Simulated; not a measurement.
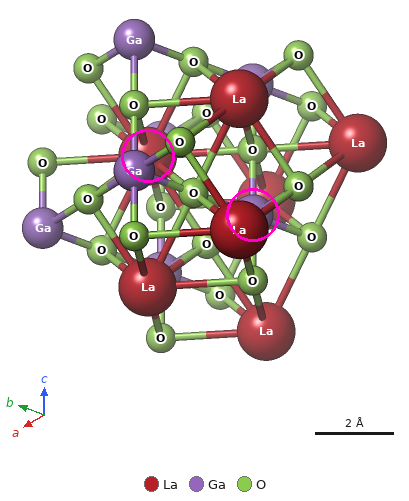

Perfect LaGaO3. The picture is a ball-and-stick view of the atoms within 4.9 Å of one point, seen from a free direction.

Theory: DFT, PBEsol, PAW, plane waves. Settings: plane-wave cutoff 420 eV; k-point mesh 1 × 1 × 1; mesh shifted by (0.25, 0.25, 0.25); collinear spin. Fermi-Dirac smearing of 0.01 eV. The axes drawn are those of the host's conventional cell.

A lanthanum atom is replaced by zinc and a gallium atom is replaced by lanthanum, the two sites 3.3 Å apart at the ringed places, in charge state 0. The supercell has 40 sites, and the atoms are relaxed at the host's cell.

Q: Predict the relaxed surroundings of the defect.

A: In the host the La atom has 12 O at 2.73 Å; the Zn atom ends with 4 O at 1.94 to 2.15 Å. In the host the Ga atom has 6 O at 1.93 Å; the La atom ends with 6 O at 2.17 to 2.44 Å. Of the host's atoms, an oxygen atom moves furthest from its site, by 0.98 Å. The Zn atom itself moves about 0.60 Å from where it was put, the exact value depending on how a shift of the host is counted. The La atom itself moves about 0.56 Å from where it was put, the exact value depending on how a shift of the host is counted. The cell's net moment is 1.00 μB.

The relaxed defect, seen from the same direction:

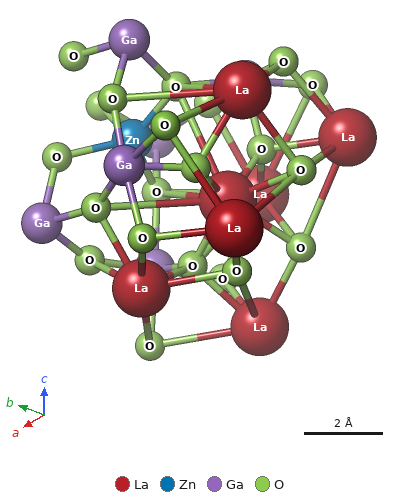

Limits of the set-up: the periodic images lie only 7.7 Å apart, so the values are limited by the cell's size.

Run time: the PBEsol relaxation behind this (40 atoms in its input) needed 92 s of wall time on 8 threads of Intel Xeon 6975P-C. The command was `dft run in.yaml --threads 8 --pin off --max-ram 13300MiB --runs-dir r --events-out ev --progress --plain`. The machine was shared, so the time is rough. The program was a development build.
